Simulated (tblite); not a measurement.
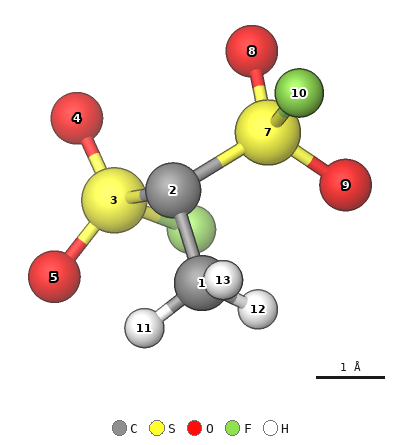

Fig. 1: The starting structure (ball-and-stick view, seen at a tilt; atoms are numbered from 1 in the order of the input).

# Run report: C$_{2}$H$_{3}$F$_{2}$O$_{4}$S$_{2}$ (charge −1), molecular dynamics (part 1 of 3)

- system: C$_{2}$H$_{3}$F$_{2}$O$_{4}$S$_{2}$, charge −1, SMILES C[C-](S(=O)(=O)F)S(=O)(=O)F
- method: GFN2-xTB Langevin dynamics, gas phase (tblite 0.8.0)

### Input
```
{"job": {"kind": "md", "xc": "GFN2-xTB", "basis": "xTB", "temperature": 300, "steps": 2000, "every": 50}, "charge": -1, "multiplicity": 1}
C     -0.107090     1.209348    -0.915063
C      0.030301    -0.272801    -0.661081
S     -1.331391    -0.810032     0.233881
O     -1.385039    -2.217828     0.457632
O     -2.558916    -0.204581    -0.214670
F     -1.154801    -0.159053     1.804285
S      1.297811    -0.516005     0.494520
O      1.388421    -1.817706     1.064435
O      1.669991     0.607272     1.306024
F      2.579853    -0.530081    -0.628641
H     -1.125221     1.402932    -1.245361
H      0.098111     1.800410    -0.019746
H      0.593582     1.508612    -1.693943
```

The first line tells a small driver script what to run in tblite; the rest is the geometry in Å.

Launch command:
```bash
OMP_NUM_THREADS=1 python <driver script> task.json out
```

### What the program printed
```
t/fs     T/K      E/eV
    0.0   250.0  -1043.02010
   25.0   128.8  -1042.70104
   50.0   184.0  -1042.63201
   75.0   349.9  -1042.61061
  100.0   255.7  -1042.43518
  125.0   328.7  -1042.42491
  150.0   279.7  -1042.51186
  175.0   369.0  -1042.63150
  200.0   286.1  -1042.50070
  225.0   216.7  -1042.42223
  250.0   326.7  -1042.47354
  275.0   390.0  -1042.56127
  300.0   418.5  -1042.52083
  325.0   387.6  -1042.59250
  350.0   334.9  -1042.47274
  375.0   318.1  -1042.45818
  400.0   250.3  -1042.39360
  425.0   419.2  -1042.43696
  450.0   399.2  -1042.28478
  475.0   443.5  -1042.20255
  500.0   739.7  -1042.52827
  525.0   403.2  -1042.06616
  550.0   705.6  -1042.37673
  575.0   672.8  -1042.44154
  600.0   413.5  -1042.00010
  625.0   564.1  -1042.32408
  650.0   494.9  -1042.27807
  675.0   555.5  -1042.37273
  700.0   336.6  -1042.01143
  725.0   443.1  -1042.24389
  750.0   436.0  -1042.19580
  775.0   528.4  -1042.28374
  800.0   346.7  -1042.00339
  825.0   436.7  -1042.10461
  850.0   518.6  -1042.20161
  875.0   452.3  -1042.26224
  900.0   575.3  -1042.39763
  925.0   369.2  -1042.16406
  950.0   453.7  -1042.26238
  975.0   429.1  -1042.37868
 1000.0   490.1  -1042.39432
```

### Trajectory as extended XYZ (Å, eV, eV/Å), 41 frames, from step=0 to step=40
```
13
Properties=species:S:1:pos:R:3:forces:R:3 step=0 time_fs=0.0 energy=-1043.02010 temperature=250.0
C    -0.1071    1.2093   -0.9151    0.0006   0.0017   0.0067
C     0.0303   -0.2728   -0.6611   -0.0033   0.0012   0.0009
S    -1.3314   -0.8100    0.2339    0.0026   0.0016  -0.0010
O    -1.3850   -2.2178    0.4576    0.0011   0.0023   0.0017
O    -2.5589   -0.2046   -0.2147   -0.0021  -0.0009  -0.0046
F    -1.1548   -0.1591    1.8043    0.0022  -0.0017   0.0026
S     1.2978   -0.5160    0.4945    0.0009  -0.0039  -0.0054
O     1.3884   -1.8177    1.0644   -0.0060  -0.0015   0.0068
O     1.6700    0.6073    1.3060    0.0005  -0.0046  -0.0037
F     2.5799   -0.5301   -0.6286    0.0038   0.0076  -0.0013
H    -1.1252    1.4029   -1.2454   -0.0041  -0.0044  -0.0063
H     0.0981    1.8004   -0.0197    0.0060   0.0053   0.0019
H     0.5936    1.5086   -1.6939   -0.0022  -0.0025   0.0017
13
Properties=species:S:1:pos:R:3:forces:R:3 step=1 time_fs=25.0 energy=-1042.70104 temperature=128.8
C    -0.1083    1.2532   -0.9707   -0.1226   0.3693  -0.2996
C     0.0160   -0.2185   -0.7081   -0.4709  -1.0362   0.2148
S    -1.3302   -0.7551    0.2415   -0.2380  -1.0051  -0.6627
O    -1.3530   -2.1745    0.4666   -0.0423   0.3243  -0.4665
O    -2.5944   -0.1917   -0.1972    0.5199   0.0700   0.4654
F    -1.0616   -0.2730    1.8359   -0.1385   0.6867   0.2863
S     1.2504   -0.5703    0.4939    0.3177   1.3601  -1.3926
O     1.3628   -1.8432    1.0890   -0.0696  -0.4795   0.2660
O     1.6364    0.6209    1.1617   -0.1660   0.6820   1.5937
F     2.6255   -0.5188   -0.5223   -0.0535  -0.6743  -0.6241
H    -1.0912    1.4861   -1.4543    0.7858  -0.3615   0.5130
H     0.0151    1.8340   -0.0593   -0.1649   0.1631   0.1208
H     0.7008    1.5596   -1.6421   -0.1570  -0.0989  -0.0146
13
Properties=species:S:1:pos:R:3:forces:R:3 step=2 time_fs=50.0 energy=-1042.63201 temperature=184.0
C    -0.0680    1.1694   -0.9767    0.7570   2.6338   0.0095
C     0.0266   -0.2443   -0.6845   -0.3608  -2.0530  -0.7854
S    -1.3423   -0.8060    0.2059   -0.4091   0.6593   0.6982
O    -1.3649   -2.2279    0.4161   -0.5123   0.8368  -0.4086
O    -2.5945   -0.1016   -0.1314    1.4870  -1.2147   0.2874
F    -1.0233   -0.2183    1.8256   -0.3630  -0.1560  -0.4931
S     1.2797   -0.4854    0.4621   -0.1324   0.2598   0.7732
O     1.2830   -1.7770    1.0238    0.0479  -0.8090   0.5620
O     1.5256    0.6415    1.3291    0.5882  -0.3256  -0.5775
F     2.6861   -0.6552   -0.5142   -0.3075   0.6269  -0.0277
H    -1.0525    1.5060   -1.3281    0.3535  -0.3701  -0.0445
H     0.1519    1.7193   -0.0318   -0.1729   0.2077  -0.5182
H     0.7507    1.4704   -1.7004   -0.9756  -0.2958   0.5248
13
Properties=species:S:1:pos:R:3:forces:R:3 step=3 time_fs=75.0 energy=-1042.61061 temperature=349.9
C    -0.1397    1.2611   -0.8983    0.9418  -1.2868   0.4633
C     0.1023   -0.2468   -0.7654   -0.2152  -0.4212   0.8411
S    -1.2697   -0.8554    0.2150   -1.1129   1.3344  -1.3387
O    -1.5364   -2.2509    0.2908    0.7540  -0.6040   0.4448
O    -2.4884   -0.1421   -0.1241    0.1687   0.0819  -0.4799
F    -1.0835   -0.1584    1.7167    0.4831  -0.3447   0.8333
S     1.2975   -0.5050    0.5091   -0.3523   0.9412   0.2896
O     1.2000   -1.8042    1.1031    0.4156   0.2291  -0.2222
O     1.5965    0.6264    1.3824    0.1035  -1.0435  -0.8321
F     2.6779   -0.5631   -0.5333   -0.2018  -0.0864   0.4794
H    -1.1843    1.3134   -1.0752   -0.7079   0.5345  -0.7259
H     0.0466    1.7220    0.0633    0.2873   0.4245   0.0611
H     0.5527    1.6094   -1.6719   -0.5640   0.2411   0.1864
13
Properties=species:S:1:pos:R:3:forces:R:3 step=4 time_fs=100.0 energy=-1042.43518 temperature=255.7
C    -0.2912    1.2332   -0.7837    1.5659  -1.5709  -0.5841
C     0.0672   -0.2834   -0.6614   -0.0914   1.3687  -0.1328
S    -1.3417   -0.8629    0.1254    0.6986   2.4704   0.6029
O    -1.5279   -2.2314    0.2911   -0.2328  -2.1582   0.3331
O    -2.4980   -0.0957   -0.2422   -0.7007  -0.4874  -0.1448
F    -1.0554   -0.1962    1.7070   -0.1387  -0.4226  -0.0147
S     1.2948   -0.4901    0.5376    0.8453   0.9577   1.2894
O     1.3403   -1.7972    1.0910   -0.3435  -0.5372   0.2057
O     1.8094    0.5978    1.3609   -1.2168  -0.4440  -0.3785
F     2.6299   -0.5314   -0.4467    0.3942  -0.2764  -1.1203
H    -1.3029    1.1816   -1.0525   -0.9917   0.4844  -1.3762
H    -0.3348    1.7690    0.1211    0.6470   0.4515   1.4420
H     0.4352    1.6805   -1.4597   -0.4356   0.1640  -0.1220
13
Properties=species:S:1:pos:R:3:forces:R:3 step=5 time_fs=125.0 energy=-1042.42491 temperature=328.7
C    -0.0098    1.3416   -0.7169   -1.3971  -1.8333  -0.0130
C     0.0269   -0.2357   -0.6335    0.5194   1.2945   0.6880
S    -1.4224   -0.8286    0.1404    2.0592   3.2501  -0.9448
O    -1.4930   -2.1895    0.3393   -0.2730  -3.3430   0.3723
O    -2.5992   -0.2014   -0.3943   -0.3199   0.3011   0.4268
F    -1.0639   -0.2766    1.7228   -0.6114   0.3328   0.4362
S     1.3016   -0.5107    0.6015   -0.1291   1.6737  -2.0616
O     1.3806   -1.8207    1.0962    0.0841  -1.1187   0.8939
O     1.7466    0.6368    1.3632   -0.3015  -0.8216  -0.0184
F     2.6284   -0.5513   -0.5872   -0.6769   0.0380   0.5350
H    -0.9947    1.5802   -1.1718    1.0102  -0.0144  -0.6198
H    -0.0985    1.8517    0.2321    0.5290  -0.1930   0.5660
H     0.9259    1.5827   -1.2084   -0.4931   0.4338  -0.2604
13
Properties=species:S:1:pos:R:3:forces:R:3 step=6 time_fs=150.0 energy=-1042.51186 temperature=279.7
C     0.1843    1.3582   -0.7362   -1.4729   0.6255  -0.3815
C     0.1082   -0.1268   -0.6538   -0.5921  -1.3637   0.4425
S    -1.3343   -0.7836    0.1137   -0.0536   0.2813   0.7016
O    -1.4815   -2.1824    0.3289    0.8934  -0.7533  -0.5438
O    -2.5864   -0.2291   -0.3264    0.0859   0.9598  -0.2274
F    -1.1662   -0.3234    1.7713   -0.0945   0.5113  -0.1809
S     1.3036   -0.5410    0.5460   -1.3134   1.8483   0.0874
O     1.3040   -1.7969    1.1601    0.2428  -1.8981   0.0575
O     1.6376    0.5406    1.4306    0.5373   0.2260  -0.2533
F     2.5005   -0.5397   -0.6237    0.8749  -0.1954   0.0909
H    -0.6627    1.7379   -1.3892    1.2758  -0.3223   0.3587
H     0.0953    1.8816    0.2083   -0.2744  -0.0383   0.5390
H     1.1944    1.5910   -1.0492   -0.1092   0.1189  -0.6908
13
Properties=species:S:1:pos:R:3:forces:R:3 step=7 time_fs=175.0 energy=-1042.63150 temperature=369.0
C     0.0944    1.2690   -0.8903    1.0823   1.0863   0.2425
C     0.0664   -0.1884   -0.6545   -0.0290  -0.8929   0.3368
S    -1.3148   -0.7746    0.1771   -0.7225   0.7365  -0.9431
O    -1.2722   -2.2080    0.1327   -0.7082   0.5000   0.4641
O    -2.5210   -0.0560   -0.2234    0.5459  -1.0223   0.0894
F    -1.2942   -0.2880    1.8226    0.3398  -0.3253   0.0864
S     1.2219   -0.5645    0.6013    1.4074   2.4560  -1.9479
O     1.2945   -1.8634    1.1086    0.0321  -1.2306   0.7377
O     1.6761    0.5681    1.3793   -0.4399  -0.7053   0.1417
F     2.5654   -0.5394   -0.5802   -0.5016  -0.2574   0.6617
H    -0.6352    1.6614   -1.5799   -0.3073  -0.3332  -0.2053
H     0.0348    1.8252    0.0296   -0.4419   0.3512   0.6373
H     1.1041    1.5471   -1.2369   -0.2572  -0.3631  -0.3013
13
Properties=species:S:1:pos:R:3:forces:R:3 step=8 time_fs=200.0 energy=-1042.50070 temperature=286.1
C    -0.0378    1.2580   -0.9842    1.8822   1.6451   1.1332
C     0.0672   -0.1573   -0.5680    0.2905  -0.7279  -1.4051
S    -1.2908   -0.7503    0.1773   -0.9199  -0.6727   0.5376
O    -1.2998   -2.1967    0.1342   -0.5946   1.1027   0.2220
O    -2.4755   -0.0116   -0.1969    0.0596  -0.6669  -0.1860
F    -1.2764   -0.3461    1.8665    0.2549  -0.3113  -0.3525
S     1.2950   -0.5790    0.5214   -1.2190   2.6942   2.1127
O     1.2425   -1.8965    1.0364    0.3439  -0.1179   0.2376
O     1.6017    0.5819    1.3710   -0.0423  -1.6054  -0.3010
F     2.5814   -0.5374   -0.4153    1.5351  -0.3129  -1.3589
H    -0.8186    1.4313   -1.6816   -0.7172  -0.0993  -0.3656
H    -0.1434    1.9443   -0.1072   -0.2698  -0.3252  -0.4266
H     0.9232    1.6161   -1.4409   -0.6033  -0.6025   0.1525
13
Properties=species:S:1:pos:R:3:forces:R:3 step=9 time_fs=225.0 energy=-1042.42223 temperature=216.7
C    -0.1011    1.3667   -0.9631   -0.4298   0.5861   0.2019
C     0.0614   -0.1106   -0.7396    0.0532  -0.7011   1.1006
S    -1.3017   -0.7598    0.2295   -0.2957  -1.5687  -1.2731
O    -1.4835   -2.1976    0.2988    0.6610   0.9015  -0.5455
O    -2.4986   -0.1005   -0.2223   -0.1581   0.5899   0.3094
F    -1.1612   -0.4752    1.8549    0.1359   0.8282   0.4574
S     1.2451   -0.5088    0.4853    2.0615   1.0672   0.8521
O     1.2916   -1.8572    0.9175   -0.4046  -0.3814  -0.0845
O     1.5579    0.4969    1.5011   -0.4164  -0.6375  -1.2152
F     2.8041   -0.5070   -0.4565   -1.2718   0.3154   0.3950
H    -0.8848    1.3786   -1.7274   -0.3197   0.4390   0.3865
H    -0.3686    2.0385   -0.0721    0.2906  -1.0474  -1.0435
H     0.7639    1.8139   -1.4726    0.0940  -0.3913   0.4589
13
Properties=species:S:1:pos:R:3:forces:R:3 step=10 time_fs=250.0 energy=-1042.47354 temperature=326.7
C    -0.1454    1.3026   -0.7979   -0.4903   0.2926   0.3664
C     0.0032   -0.1986   -0.6565    1.3627   0.9442  -0.2165
S    -1.3576   -0.8019    0.1679    0.5879  -1.8967   1.6520
O    -1.4664   -2.2515    0.3185   -0.0429   1.7821  -0.5774
O    -2.5495   -0.1190   -0.2525   -0.0990  -0.0118   0.2262
F    -1.0592   -0.3739    1.8760   -0.5311   0.0681  -0.9650
S     1.3548   -0.5003    0.4564   -2.3599   2.2472   1.5454
O     1.2428   -1.8585    0.7726    0.7455  -1.6311   0.7567
O     1.5322    0.5065    1.5200    0.2877  -1.3550  -1.5794
F     2.7719   -0.3908   -0.3996    0.2844   0.1709  -0.5023
H    -1.0279    1.4419   -1.4233    0.0124   0.2887   0.1393
H    -0.2432    1.9132    0.1413   -0.1304  -0.8450  -0.4661
H     0.7172    1.7182   -1.2904    0.3729  -0.0542  -0.3794
13
Properties=species:S:1:pos:R:3:forces:R:3 step=11 time_fs=275.0 energy=-1042.56127 temperature=390.0
C    -0.1223    1.3205   -0.7009    1.3378  -1.1899   0.0093
C     0.1014   -0.2491   -0.6978   -1.6010   2.2355  -0.1441
S    -1.3405   -0.8046    0.1876    0.5167  -2.0007  -0.5501
O    -1.5087   -2.2473    0.2510    0.6587   1.1123   0.2569
O    -2.5677   -0.1784   -0.1773   -0.4489   0.9490  -0.3962
F    -1.1325   -0.2605    1.7679    0.1473  -0.0859   0.2396
S     1.2662   -0.5382    0.4962    2.2266   1.2414   0.6379
O     1.3409   -1.9198    0.7584    0.1645  -0.8857   0.6225
O     1.6651    0.4393    1.4960   -1.1232  -0.7212  -0.2005
F     2.7369   -0.2590   -0.4254   -0.7029  -0.4317  -0.3550
H    -1.0999    1.5125   -1.0780   -0.6258   0.2047   0.1113
H     0.1057    1.7280    0.2832   -0.6158  -0.0877   0.2161
H     0.6134    1.8260   -1.3238    0.0659  -0.3400  -0.4478
13
Properties=species:S:1:pos:R:3:forces:R:3 step=12 time_fs=300.0 energy=-1042.52083 temperature=418.5
C    -0.0381    1.4587   -0.7025    1.6974  -2.6836  -1.4182
C     0.0068   -0.1210   -0.7220    0.0351   0.2283   1.3324
S    -1.3455   -0.7987    0.1729    0.4072   0.3732   0.3233
O    -1.3642   -2.2363    0.2527    0.0544   0.7956   0.1169
O    -2.6052   -0.1678   -0.1141   -0.1509  -0.0862  -0.4137
F    -1.1255   -0.1501    1.7769    0.0508  -0.5571  -0.1705
S     1.2892   -0.6071    0.4986   -1.1198  -0.5124  -0.8749
O     1.4135   -2.0040    0.8075   -0.0088   0.4147  -0.6202
O     1.5890    0.2664    1.5761    0.1357   0.9059   0.4718
F     2.5923   -0.2455   -0.5479    0.0588  -0.2351  -0.0274
H    -0.9952    1.8872   -0.7835   -0.9607   0.1733   0.3624
H     0.6082    1.7734    0.0763   -0.0299   0.5844   0.9926
H     0.5227    1.6278   -1.6294   -0.1694   0.5989  -0.0744
```

The tblite run behind this (13 atoms in its input) needed 47 s of wall time on one thread (processor not recorded).
